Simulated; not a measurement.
**Li2CdOsC6N6: band-structure calculation (part 1 of 2)**

System: Li2CdOsC6N6 (Fm-3m, 16 atoms in the cell).
Method: DFT PBE, scalar-relativistic, plane waves, PAW, no spin polarisation.

The structure was made by a generator, so it may or may not be a known phase.

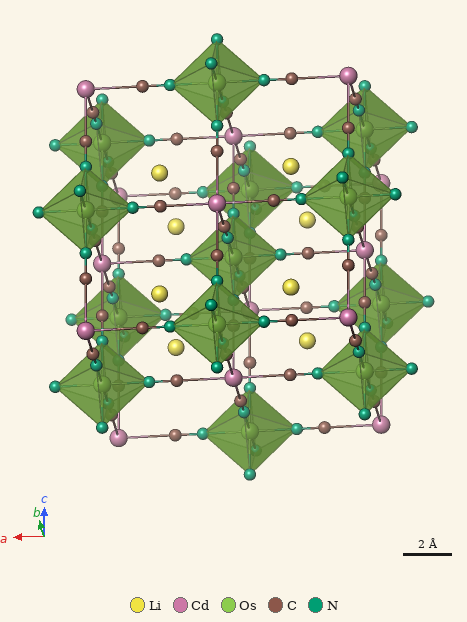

**Figure 1.** The structure as given in the input (polyhedral view of the cell 4 times as large as that of the calculation, set on its symmetry axes, seen at an oblique angle; polyhedra are completed across the faces of the cell). An atom can appear more than once, as a periodic image.

Summary:

```json
{"quantity": "outcome", "value": "converged"}
{"quantity": "space group (tolerance 0.01 Å)", "value": "Fm-3m (225)"}
{"quantity": "electrons treated", "value": "96"}
{"quantity": "free energy", "value": "−23851.6264 eV"}
{"quantity": "Fermi energy", "value": "2.749 eV"}
{"quantity": "gap on the k-point mesh", "value": "1.61 eV"}
{"quantity": "gap on the band path", "value": "1.61 eV"}
{"quantity": "pressure", "value": "0.01 GPa"}
{"quantity": "largest force (length of the vector)", "value": "0.002 eV/Å"}
{"quantity": "hardware", "value": "1 thread of Intel Xeon (Sapphire Rapids), 16 GiB of memory available, shared host"}
{"quantity": "wall time", "value": "59 s"}
{"quantity": "peak memory", "value": "1.3 GiB"}
```

Remarks:

Spin–orbit coupling is left out, which matters for Os.

The input:
```yaml
crystal:
  lattice:
    - [0.0, 5.5742238119, 5.5742238119]
    - [5.5742238119, 0.0, 5.5742238119]
    - [5.5742238119, 5.5742238119, 0.0]
  atoms:
    - { symbol: Li, position: [0.25, 0.25, 0.25] }
    - { symbol: Li, position: [0.75, 0.75, 0.75] }
    - { symbol: Cd, position: [0.0, 0.0, 0.0] }
    - { symbol: Os, position: [0.5, 0.5, 0.5] }
    - { symbol: C, position: [0.7841833646, 0.2158166354, 0.2158166354] }
    - { symbol: C, position: [0.2158166354, 0.7841833646, 0.2158166354] }
    - { symbol: C, position: [0.2158166354, 0.2158166354, 0.7841833646] }
    - { symbol: C, position: [0.2158166354, 0.7841833646, 0.7841833646] }
    - { symbol: C, position: [0.7841833646, 0.2158166354, 0.7841833646] }
    - { symbol: C, position: [0.7841833646, 0.7841833646, 0.2158166354] }
    - { symbol: "N", position: [0.6786734947, 0.3213265053, 0.3213265053] }
    - { symbol: "N", position: [0.3213265053, 0.6786734947, 0.3213265053] }
    - { symbol: "N", position: [0.3213265053, 0.3213265053, 0.6786734947] }
    - { symbol: "N", position: [0.3213265053, 0.6786734947, 0.6786734947] }
    - { symbol: "N", position: [0.6786734947, 0.3213265053, 0.6786734947] }
    - { symbol: "N", position: [0.6786734947, 0.6786734947, 0.3213265053] }
basis:
  ecutwfc: 420
kpoints:
  mp_grid: { grid: [4, 4, 4] }
  band_path:
    path:
      - [[0.0, 0.0, 0.0], [0.5, 0.0, 0.5], [0.625, 0.25, 0.625]]
      - [[0.375, 0.375, 0.75], [0.0, 0.0, 0.0], [0.5, 0.5, 0.5], [0.5, 0.25, 0.75], [0.5, 0.0, 0.5]]
    npoints: 10
hamiltonian:
  xc: pbe
scf:
  occupations: { method: gaussian, width: 0.02 }
  n_extra_bands: 40
output:
  forces: true
  stress: true
  eigenvalues: true
  populations: true
  dos: { projected: true, de: 0.02, nscf_kmesh: { grid: [6, 6, 6] } }
  bader: false
  write_density: true
  write_potential: true
  elf: true
  volumetric_format: npy
```

Command:
```bash
dft run input.yaml --threads 1 --pin off --max-ram 2560MiB --backend cpu --events-out ev --progress --plain --runs-dir out
```

What the program printed:
```
scf.n_extra_bands = 40 over 48 filled bands (N_el = 96.0): the run solves 88 bands
Engine: dft, x86_64-unknown-linux-gnu
Pseudopotentials: kind: paw
Pseudopotential: Li, paw, valence charge 3, recommended cutoff 420 eV (normal), Li.paw
Pseudopotential: Cd, paw, valence charge 20, recommended cutoff 420 eV (normal), Cd.paw
Pseudopotential: Os, paw, valence charge 16, recommended cutoff 420 eV (normal), Os.paw
Pseudopotential: C, paw, valence charge 4, recommended cutoff 420 eV (normal), C.paw
Pseudopotential: N, paw, valence charge 5, recommended cutoff 420 eV (normal), N.paw
Functional definition: PBE
  parameter kappa = 0.804
  parameter beta = 0.06672455060314922
  exchange = pbe_x(kappa = kappa, mu = beta*pi^2/3)
  correlation = pbe_c(beta = beta)
Crystal: 16 atoms, lattice volume = 346.404 Å³
Basis set: ecut = 420 eV, 6855 PW (Γ), exchange–correlation on 108×108×108 points (8 copies of the dense FFT grid, shifted against one another)
Bands: 88, of which v1, the nominal top of the filled ones, is band 48 counted from 1 (47 counted from 0)
Symmetry: 48 space group operations
Space group: Fm-3m (ITA 225), of the structure as read, at distance tolerance 7.0e-5 Å
k-points: 8 of 64
Non-local potential: Li, projectors of the file, l = 0: 3, l = 1: 2, l = 2: 1
Non-local potential: Cd, projectors of the file, l = 0: 3, l = 1: 2, l = 2: 2, l = 3: 1
Non-local potential: Os, projectors of the file, l = 0: 3, l = 1: 2, l = 2: 2, l = 3: 1
Non-local potential: C, projectors of the file, l = 0: 2, l = 1: 2, l = 2: 1
Non-local potential: N, projectors of the file, l = 0: 2, l = 1: 2, l = 2: 1
PAW form: soft (Blöchl's): semilocal exchange-correlation on the pseudo side does not see the compensation charge
PAW one-centre angular grid: Li, 110 points (default); XC on 64 Gauss nodes
PAW one-centre angular grid: Cd, 590 points (default); XC on 64 Gauss nodes
PAW one-centre angular grid: Os, 590 points (default); XC on 64 Gauss nodes
PAW one-centre angular grid: C, 110 points (default); XC on 64 Gauss nodes
PAW one-centre angular grid: N, 110 points (default); XC on 64 Gauss nodes
Initial density: superposition of atomic densities (neutral atoms: chi_scale 0, normalization atom), corrected by the library's trained network
Initial wavefunctions: pseudopotential atomic-orbital guess
Functional: x = pbe(κ = 0.804, μ = 0.2195149727645171), c = pbe(β = 0.06672455060314922)
SCF iter   1: F=—  HF=-23851.904418 eV  |F-HF|=—  |Δ(HF+E_count)|=         —  Δρ=1.14e-2  dr2=1.90e0  ethr=1.77e-3  ⟨swp⟩=6.1  Hψ=3157  notcnv=0  defer=84
preconditioner: auto → Resta (q_TF=auto, 2.203 Å⁻¹)  ε∞=2.6  [insulator: Δε(μ)=2.252 eV  Ē_g=13.810 eV  σ=0.020 eV  W_gap=1.00  n_scr=58 (ndim 8)  ℏωp=17.4 eV  f_vac=0.350  D(μ)=0.00/eV (n_scr^D=0)  ε∞_Penn≈2.6]
SCF iter   2: F=—  HF=-23851.792761 eV  |F-HF|=—  |Δ(HF+E_count)|=   1.12e-1  Δρ=1.37e-2  dr2=1.23e0  ethr=1.77e-3  ⟨swp⟩=2.0  Hψ=1003  notcnv=0  defer=263
SCF iter   3: F=—  HF=-23851.631852 eV  |F-HF|=—  |Δ(HF+E_count)|=   1.61e-1  Δρ=2.51e-3  dr2=6.51e-2  ethr=1.28e-3  ⟨swp⟩=1.4  Hψ=825  notcnv=0  defer=263
SCF iter   4: F=—  HF=-23851.629453 eV  |F-HF|=—  |Δ(HF+E_count)|=   2.40e-3  Δρ=2.72e-3  dr2=3.02e-2  ethr=6.78e-5  ⟨swp⟩=2.0  Hψ=792  notcnv=0  defer=263
SCF iter   5: F=—  HF=-23851.625658 eV  |F-HF|=—  |Δ(HF+E_count)|=   3.80e-3  Δρ=7.30e-4  dr2=3.88e-3  ethr=3.14e-5  ⟨swp⟩=3.0  Hψ=1177  notcnv=0  defer=263
SCF iter   6: F=—  HF=-23851.626278 eV  |F-HF|=—  |Δ(HF+E_count)|=   6.21e-4  Δρ=3.67e-4  dr2=8.91e-4  ethr=4.04e-6  ⟨swp⟩=2.0  Hψ=666  notcnv=0  defer=263
SCF iter   7: F=—  HF=-23851.626444 eV  |F-HF|=—  |Δ(HF+E_count)|=   1.66e-4  Δρ=1.78e-4  dr2=1.51e-4  ethr=9.29e-7  ⟨swp⟩=2.1  Hψ=688  notcnv=0  defer=263
SCF iter   8: F=—  HF=-23851.626460 eV  |F-HF|=—  |Δ(HF+E_count)|=   1.65e-5  Δρ=5.85e-5  dr2=9.12e-6  ethr=1.57e-7  ⟨swp⟩=2.0  Hψ=602  notcnv=0  defer=263
SCF iter   9: F=—  HF=-23851.626402 eV  |F-HF|=—  |Δ(HF+E_count)|=   5.85e-5  Δρ=1.21e-5  dr2=2.77e-7  ethr=9.50e-9  ⟨swp⟩=2.0  Hψ=747  notcnv=0  defer=263
SCF iter  10: F=-23851.626402 eV  HF=-23851.626402 eV  |F-HF|=2.16e-9  |Δ(HF+E_count)|=   1.20e-7  Δρ=1.56e-6  dr2=1.19e-8  ethr=1.04e-10  ⟨swp⟩=18.6  Hψ=5997  notcnv=0
SCF 1 converged in 10 iterations: F = -23851.626402 eV  dr2 = 1.19e-8
  greatest PAW one-centre occupation: 1.000 electrons in one spin orbital (limit 2), on the Cd atom at site 2 (counted from 0), in its partial waves of l = 0
```

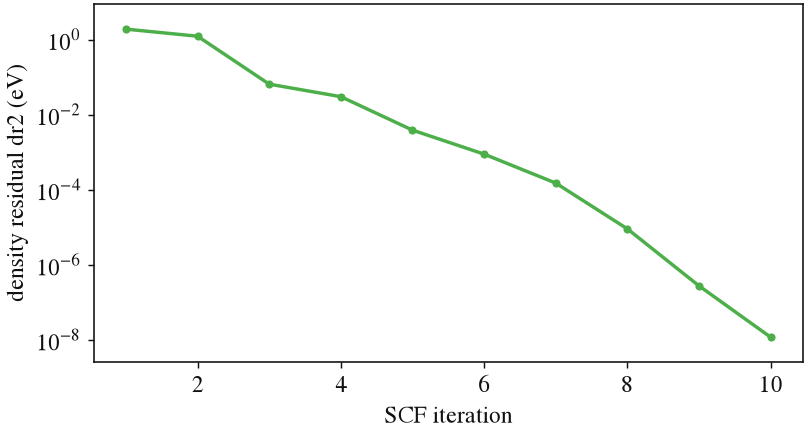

**Figure 2.** Convergence of the self-consistent field: density residual dr2 against the SCF iteration. The residual falls at every step.

```
NSCF: frozen V_eff on 62 k-points
NSCF: frozen V_eff on 16 k-points
SCF converged after 10 iterations
Free energy (F): -23851.626402 eV
Harris-Foulkes:  -23851.626402 eV  (|F-HF|=2.16e-9)
Internal energy: -23851.626402 eV  (E = F + TS)
E sigma→0 (E₀):  -23851.626402 eV
Fermi energy:    2.749270 eV
--- Per-component energies (eV) ---
  E_band       = -1547.119873
  E_kinetic    = 2389.671629
  E_local      = -13112.012336  (includes V_loc(G=0)·N_el)
  E_nonlocal   = 419.072021
  E_hartree    = 5503.197623
  E_xc         = -1092.287339
  E_vxc        = -1318.484907  (∫ρ·V_xc dr)
  E_paw        = -14497.620146  (= ΣΔE_a)
  E_vpaw       = -931.754800  (= ΣTr[D̂ρ^β])
  E_aug_tail   = 0.000649  (compensation charges beyond the density's cutoff)
  E_ewald      = -3461.648503
  E_smearing   = -0.000000  (= −TS)
  E_closure    = 0.000000  (closes the sum)
  Σ components = -23851.626402   (vs F -23851.626402, Δ=0.00e0)
--- Forces (eV/Å), atoms counted from 1 ---
  atom   1  Li     0.00000000     0.00000000    -0.00000000
  atom   2  Li    -0.00000000    -0.00000000     0.00000000
  atom   3  Cd     0.00000000    -0.00000000     0.00000000
  atom   4  Os     0.00000000    -0.00000000     0.00000000
  atom   5  C      0.00191259    -0.00000000    -0.00000000
  atom   6  C      0.00000000     0.00191259     0.00000000
  atom   7  C     -0.00000000     0.00000000     0.00191259
  atom   8  C     -0.00191259     0.00000000     0.00000000
  atom   9  C      0.00000000    -0.00191259     0.00000000
  atom  10  C      0.00000000    -0.00000000    -0.00191259
  atom  11  N      0.00212349    -0.00000000    -0.00000000
  atom  12  N      0.00000000     0.00212349    -0.00000000
  atom  13  N     -0.00000000    -0.00000000     0.00212349
  atom  14  N     -0.00212349     0.00000000    -0.00000000
  atom  15  N     -0.00000000    -0.00212349     0.00000000
  atom  16  N     -0.00000000    -0.00000000    -0.00212349
  max |Σ_I F_I| component: 1.46e-17 eV/Å
--- Stress (GPa, compression-positive) ---
        0.008877       0.000000      -0.000000
        0.000000       0.008877      -0.000000
       -0.000000      -0.000000       0.008877
  P = ⅓ Tr σ = 0.0089 GPa (0.089 kbar)
--- Band table (eV; the first three rows and the last of 8) ---
  k-point 0: bands = ["-98.9183", "-83.4735", "-60.0038", "-60.0038", "-60.0038", "-47.9348", "-47.9348", "-42.9874", "-42.9874", "-42.9874", "-16.1119", "-15.8018", "-15.8018", "-15.7714", "-15.7714", "-15.7714", "-7.5692", "-6.7341", "-6.7341", "-5.4187", "-5.4187", "-5.1054", "-5.1054", "-5.1054", "-4.9747", "-4.9747", "-4.9747", "-3.9376", "-3.3642", "-3.3642", "-3.3642", "-2.0280", "-2.0280", "-2.0280", "-1.8755", "-1.8755", "-1.8755", "-1.5703", "-1.5703", "-1.5703", "-1.3887", "-1.3887", "-1.3887", "0.1949", "0.1949", "1.5258", "1.5258", "1.5258", "3.5560", "4.5200", "5.5962", "5.5962", "5.5962", "5.9307", "5.9307", "5.9307", "6.5872", "6.5872", "6.5872", "7.2842", "7.2842", "7.2842", "7.3019", "7.3019", "7.3019", "7.4240", "7.4240", "7.7766", "7.7766", "7.7766", "7.8406", "8.7432", "8.7432", "10.6390", "10.6390", "10.6390", "11.6822", "12.1322", "12.1322", "12.1322", "12.4348", "12.4348", "12.4348", "13.2980", "13.2980", "13.2980", "13.7365", "13.9588"]
```
